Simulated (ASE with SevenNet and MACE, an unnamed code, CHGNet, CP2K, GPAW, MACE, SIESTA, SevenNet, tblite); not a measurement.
# Running 1T-ZrSe2/h-AlN heterobilayer (77 atoms) with machine-learned potentials

Aim: run 1T-ZrSe2/h-AlN heterobilayer (77 atoms) in machine-learned potentials and see how near its forces come to a plane-wave reference.

Program: ASE with SevenNet and MACE. Level of theory: the method is named at each step. Results are calculated unless marked as measured.

**1. Starting point**

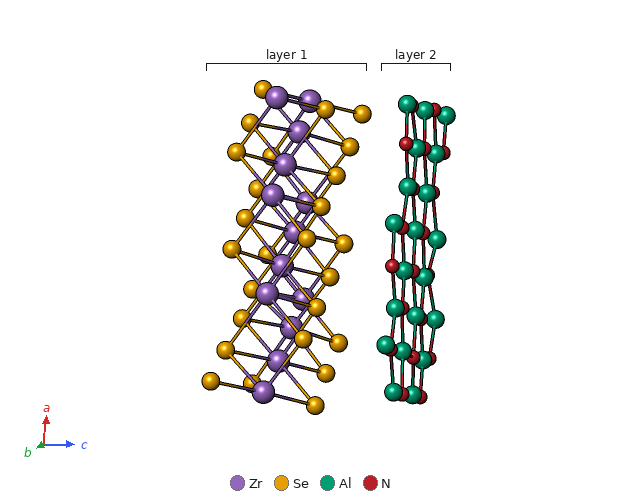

The starting structure, seen from the side, with the c axis across the page (zirconium purple, selenium orange, aluminium teal, nitrogen red). Some periodic images of atoms are drawn too.

The cell holds 77 atoms: 13 Zr, 26 Se, 19 Al and 19 N. Its edges and angles: a = 13.618 Å, b = 13.618 Å, c = 22.410 Å, α = 90.0°, β = 90.0°, γ = 120.0°. 13 cells of 1T-ZrSe2 (a = 3.77 Å, strained +0.19 %) and 19 cells of h-AlN (a = 3.13 Å, -0.19 %) on one hexagonal cell, twist 9.52 deg; facing planes 3.23 Å apart; 16 Å of vacuum; displaced by a Gaussian of 0.01 Å. Then every atom was moved at random, 0.05 Å r.m.s. a Cartesian component. Regions: layer 1, 39 atoms (13 Zr and 26 Se); layer 2, 38 atoms (19 Al and 19 N). Vacuum lies along c.

The yardstick, on the same geometry:

| Item | Value |
| --- | --- |
| method | Kohn-Sham DFT, PBE, PAW, plane waves (unnamed code); cutoff 420 eV, Γ point, fermi-dirac smearing of 0.05 eV; PAW set soft_2 |
| r.m.s. force component | 1.339 eV/Å |
| longest force | 7.158 eV/Å |
| gap (highest filled to lowest empty level) | 0.5804 eV |
| SCF cycles | 12 |
| time | 66 s on 4 threads of Arm Neoverse V1, shared host |
| CPU time | 4.3 min |

**2. SevenNet l3i5 potential**

Method: machine-learned interatomic potential SevenNet l3i5, trained on PBE(+U) plane-wave data.

run.py

```python
import numpy as np
from ase.io import read
import mlip  # loads the published weights by name

atoms = read("structure.xyz")
atoms.calc = mlip.calc("7net-l3i5")
energy = atoms.get_potential_energy()
forces = atoms.get_forces()
print(f"energy {energy:.6f} eV")
print("forces (eV/A)")
for i, (a, f) in enumerate(zip(atoms, forces)):
    print(f"{i:4d} {a.symbol:2s} {f[0]:10.5f} {f[1]:10.5f} {f[2]:10.5f}")
```

structure.xyz

```xyz
77
Lattice="13.61810 0.00000 0.00000 -6.80905 11.79362 0.00000 0.00000 0.00000 22.41000" Properties=species:S:1:pos:R:3 pbc="T T T"
Zr -4.21814 9.18239 9.58677
Se -2.67909 10.59279 11.15413
Se -2.13716 8.46275 7.93717
Zr -1.53857 6.33317 9.63294
Se -0.01661 7.82460 11.14853
Se 0.51510 5.71318 8.05281
Zr -0.51973 9.99427 9.57288
Se 1.10259 11.40761 11.12813
Se 1.61797 9.37829 8.02121
Zr 6.79005 11.74609 9.64280
Se 1.56499 1.53600 11.11738
Se -4.74958 11.17493 7.87577
Zr 1.16217 3.63975 9.62016
Se 2.54767 5.15829 11.15973
Se 3.04712 3.02400 7.94793
Zr 2.03509 7.15071 9.62330
Se 3.71951 8.76903 11.17654
Se 4.24013 6.63934 8.02278
Zr 3.13822 10.90591 9.64190
Se 11.56953 0.55359 11.21240
Se 5.24998 10.21434 8.04721
Zr 3.67369 0.92096 9.57691
Se 5.22506 2.49777 11.18438
Se 5.80090 0.31607 8.00530
Zr 4.74659 4.43204 9.60941
Se 6.32942 6.05107 11.24422
Se 6.79707 3.89402 7.99006
Zr 5.74289 8.14727 9.59753
Se 7.29488 9.71877 11.20433
Se 7.79003 7.48576 8.07007
Zr 7.29447 1.72694 9.56817
Se 8.86375 3.30717 11.25565
Se 9.44456 1.23503 8.01987
Zr 8.42000 5.45750 9.63115
Se -3.68635 6.98548 11.24623
Se 10.48995 4.81050 8.05079
Zr 11.03693 2.71159 9.52806
Se -1.00175 4.22259 11.13575
Se -0.47622 2.18866 8.07993
Al 4.36167 9.21306 14.46140
N 5.05626 7.61278 14.40672
Al 6.51197 4.24393 14.43495
N 7.27969 2.70923 14.41859
Al 6.89641 7.29943 14.38789
N 7.58065 5.85247 14.45647
Al 7.17259 10.49738 14.39462
N 7.88522 8.88496 14.32514
Al 1.87977 11.18943 14.35248
N 2.52772 9.47771 14.39887
Al 9.01559 2.46227 14.39574
N 9.81375 0.91448 14.43271
Al 9.30940 5.57331 14.32671
N 10.11893 3.95063 14.42823
Al -3.89702 8.63423 14.41254
N -3.15021 6.91212 14.48403
Al 11.50872 0.61858 14.39372
[... 17 atom lines left out ...]
Al 3.99358 6.25097 14.41142
N 4.74237 4.48158 14.44235
Al 6.06863 1.20389 14.48538
N 0.02921 11.33308 14.41971
```

Command:

```bash
> OMP_NUM_THREADS=1 python run.py > output.txt
```

Log:

```text
energy -511.271942 eV
forces (eV/A)
   0 Zr   -0.02557   -0.48741   -0.58791
   1 Se    0.41319    0.17634    0.26115
   2 Se    0.10794    0.00649    0.58328
   3 Zr   -0.65917    0.18030   -0.35592
   4 Se    0.02819    0.42602    0.67242
   5 Se   -0.06405    0.25045   -0.69222
   6 Zr   -0.16789   -0.52485   -0.62175
   7 Se   -0.56185    0.34405    0.97352
   8 Se   -0.22756   -0.10345    0.04865
   9 Zr    0.09889    0.13831   -0.81504
  10 Se    0.27377   -0.31791    0.56870
  11 Se    0.12536    0.09195    0.65547
  12 Zr   -0.60513   -0.22728   -0.34852
  13 Se    0.85337   -0.10528    1.05316
  14 Se    0.75609   -0.07772   -0.07799
  15 Zr    0.64795    0.87384   -0.70572
  16 Se   -0.45208   -0.19031    0.21165
  17 Se   -0.39835   -0.16307    0.07691
  18 Zr    0.54105   -0.39437   -0.72334
  19 Se   -0.24645    0.43637    0.09602
  20 Se   -0.04975    0.46378   -0.36848
  21 Zr   -0.30236   -0.04303   -0.41438
  22 Se    0.08431   -0.81555    0.33520
  23 Se   -0.38291   -0.22078   -0.42604
[...]
69 Al   -0.24009   -0.05846   -0.87378
  70 N    -0.53133    1.24323    0.67598
  71 Al   -0.04126    0.57884   -0.39626
  72 N    -5.71254    0.03860    0.42863
  73 Al    0.18432   -3.01242   -0.18169
  74 N    -1.19714    1.02852    0.26915
  75 Al    6.02238    0.26037   -0.20503
  76 N     1.09746    1.46056    0.48065
```

Banners, paths, timers and routine set-up lines are dropped from the logs unmarked, and long logs keep their key lines alone; longer cuts are marked.

Against the reference:

| Item | Value |
| --- | --- |
| r.m.s. force component | 1.37 eV/Å |
| r.m.s. difference of force components | 139 meV/Å |
| longest difference of force vectors | 451.9 meV/Å |
| force difference over r.m.s. force | 10.38 % |
| slope of forces against the reference's | 1.018 |
| correlation of force components | 0.995 |

Length of the force difference by element (eV/Å):

| element | atoms | mean | most |
| --- | --- | --- | --- |
| Al | 19 | 0.28 | 0.39 |
| N | 19 | 0.29 | 0.39 |
| Se | 26 | 0.11 | 0.23 |
| Zr | 13 | 0.24 | 0.45 |

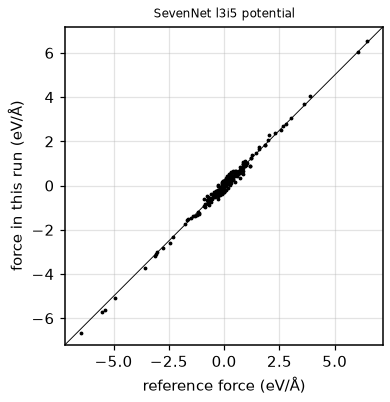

Force components against those of the reference; the line marks equality.

A closer look about Se12, picked at random: 13 atoms, nearest first, numbered in the order of the input, with positions taken from that point.

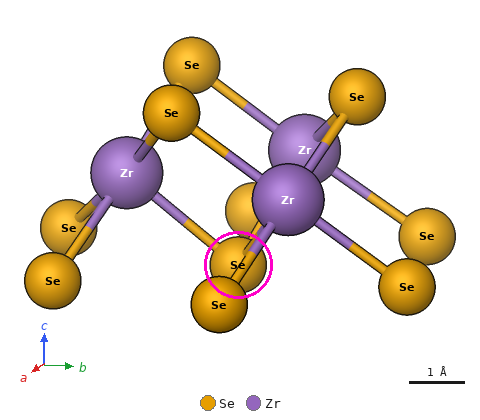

The atoms of the table, within 4.0 Å (arrows a, b, c point along x, y, z); some may hide others; the central atom is ringed.

| atom | x | y | z | distance (Å) | bonds | Fx | Fy | Fz (eV/Å) |
| --- | --- | --- | --- | --- | --- | --- | --- | --- |
| Se12 | 0.00 | 0.00 | 0.00 | 0.00 | 3 | 0.13 | 0.09 | 0.66 |
| Zr1 | 0.53 | -1.99 | 1.71 | 2.68 | 6 | -0.03 | -0.49 | -0.59 |
| Zr10 | -2.08 | 0.57 | 1.77 | 2.79 | 6 | 0.10 | 0.14 | -0.82 |
| Zr22 | 1.61 | 1.54 | 1.70 | 2.81 | 6 | -0.30 | -0.04 | -0.41 |
| Se21 | -3.62 | -0.96 | 0.17 | 3.75 | 3 | -0.05 | 0.46 | -0.37 |
| Se3 | 2.61 | -2.71 | 0.06 | 3.77 | 3 | 0.11 | 0.01 | 0.58 |
| Se15 | 0.99 | 3.64 | 0.07 | 3.77 | 3 | 0.76 | -0.08 | -0.08 |
| Se39 | -2.54 | 2.81 | 0.20 | 3.79 | 3 | -0.20 | -0.51 | -0.54 |
| Se30 | -1.08 | -3.69 | 0.19 | 3.85 | 3 | 0.50 | 0.24 | -0.36 |
| Se24 | 3.74 | 0.93 | 0.13 | 3.86 | 3 | -0.38 | -0.22 | -0.43 |
| Se2 | 2.07 | -0.58 | 3.28 | 3.92 | 3 | 0.41 | 0.18 | 0.26 |
| Se11 | -0.49 | 2.15 | 3.24 | 3.92 | 3 | 0.27 | -0.32 | 0.57 |
| Se29 | -1.57 | -1.46 | 3.33 | 3.96 | 3 | 0.32 | -0.17 | 0.16 |

Atoms are counted from 1 here, from 0 in the log.

Forces lie 10 % from the reference's.

**3. MACE MPA-0 medium potential**

Method: machine-learned interatomic potential MACE MPA-0 medium, trained on PBE(+U) plane-wave data.

Edit run.py of step 2 so:

```diff
@@ -5,3 +5,3 @@
 atoms = read("structure.xyz")
-atoms.calc = mlip.calc("7net-l3i5")
+atoms.calc = mlip.calc("mace-mpa-0-medium")
 energy = atoms.get_potential_energy()
```

structure.xyz is that of step 2.

Log:

```text
energy -511.756752 eV
forces (eV/A)
   0 Zr   -0.03156   -0.72637   -0.24630
   1 Se    0.41072    0.22903    0.35499
   2 Se    0.10385   -0.00009    0.38508
   3 Zr   -0.65306    0.18770    0.01587
   4 Se    0.04629    0.38159    0.68900
   5 Se   -0.10571    0.16890   -0.77611
   6 Zr   -0.16261   -0.52338   -0.21272
   7 Se   -0.54191    0.34209    0.93425
   8 Se   -0.20211   -0.13712   -0.12488
   9 Zr    0.05913    0.31883   -0.50762
  10 Se    0.30464   -0.35917    0.63762
  11 Se    0.10530    0.18000    0.47495
  12 Zr   -0.87922   -0.28076   -0.07058
  13 Se    0.87676   -0.14071    1.02457
  14 Se    0.76571   -0.13430   -0.24077
  15 Zr    0.76712    1.06616   -0.39017
  16 Se   -0.45290   -0.14846    0.31264
  17 Se   -0.37094   -0.18115   -0.05541
  18 Zr    0.53046   -0.44204   -0.38063
  19 Se   -0.22298    0.40740    0.11040
  20 Se   -0.06145    0.43999   -0.47952
  21 Zr   -0.32120   -0.06622   -0.10335
  22 Se    0.13978   -0.89644    0.43396
  23 Se   -0.39849   -0.23983   -0.55485
[...]
69 Al   -0.40450   -0.09178   -0.79330
  70 N    -0.47200    1.11828    0.48887
  71 Al   -0.10683    0.52688   -0.27479
  72 N    -5.49616   -0.00580    0.15653
  73 Al    0.23566   -2.81993   -0.15103
  74 N    -1.22444    0.99044    0.13906
  75 Al    6.01804    0.33048   -0.20147
  76 N     0.85760    1.33388    0.35620
```

Against the reference:

| Property | Result |
| --- | --- |
| r.m.s. force component | 1.323 eV/Å |
| r.m.s. difference of force components | 146.2 meV/Å |
| longest difference of force vectors | 515 meV/Å |
| force difference over r.m.s. force | 10.91 % |
| slope of forces against the reference's | 0.9819 |
| correlation of force components | 0.994 |

Against the first run (10 %), the force difference from the reference is 11 %.

**4. All runs compared**

Differences are against the plane-wave reference, forces as r.m.s. over components; share is that over the reference's r.m.s. force, slope the least-squares factor from reference forces to these. Total energies of different programs have different zeros and aren't compared.

```csv
run,"Δ force, r.m.s. (meV/Å)",share (%),slope,cores,CPU time,memory (GiB)
reference,-,-,-,4,4.3 min,4.5
SevenNet l3i5 potential,139,10.4,1.018,1,-,-
MACE MPA-0 medium potential,146,10.9,0.982,1,-,-
```

CPU time is summed over cores on a shared host, where runs went side by side, so it is rough. Memory under MPI is the largest rank's times the ranks.

**5. Outcome**

```
nearest in forces : SevenNet l3i5 potential, 10 %
```

What this shows: Machine-learned potentials differ by 10 % (SevenNet l3i5 potential) to 11 % (MACE MPA-0 medium potential); they were trained on other programs' data. Machine-learned potentials mimic data converged in k, so the reference's own k-point error enters their differences. The reference's PBE has no dispersion term, which matters for the binding between molecules or layers. The electronic-structure runs sample only Γ, in a cell whose shortest periodic width is 12 Å.

[Also dropped from logs without a mark: logging warnings of Python, and SIESTA's first energy breakdown and zero terms.]

[Logs are printed without paths, hosts, clocks, repeated set-up lines and the standing remarks that a program may print on its own settings, such as how far it seeks lower states.]

[Hosts, paths, dates, database ids (printed as entryN), source tags and the programs' standing remarks are cut or masked in the printed files.]
